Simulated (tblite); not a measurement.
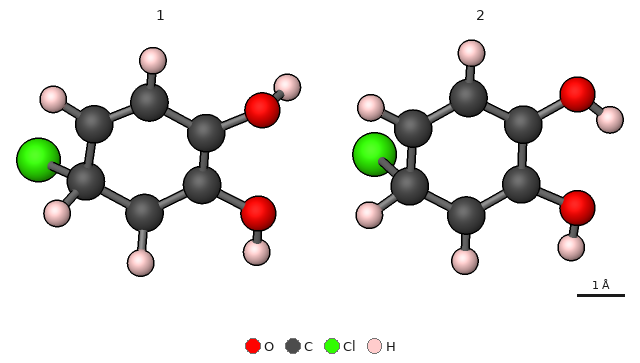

Two geometries of C₆H₆ClO₂ (multiplicity 2), drawn at one scale. One is the start of a relaxation, the other its converged end. The picture is a ball-and-stick view, seen at a tilt.

Method: GFN2-xTB geometry optimisation, gas phase (tblite). 

**Which of the two is the end point?**

Structure 2 is the relaxed one. The energy falls by 166.5 kJ/mol in 67 geometry steps. An H atom moves most after the best rigid fit: 0.70 Å. Largest moves by element: H 0.70 Å, O 0.49 Å, Cl 0.44 Å, C 0.36 Å. Near-neighbour distances that change, for instance: C–Cl 1.780 → 2.191 Å, C–C 1.327 → 1.416 Å, C–C 1.448 → 1.369 Å, C–C 1.495 → 1.420 Å. Bond angles that change, for instance: Cl–C–H 106.5° → 91.1°, C–C–H 105.8° → 118.7°, C–C–H 107.4° → 119.3°. Groups turn about C–O by about 75°. The run took 0.86 s on 1 thread of Arm Neoverse N1, with other jobs on the host.
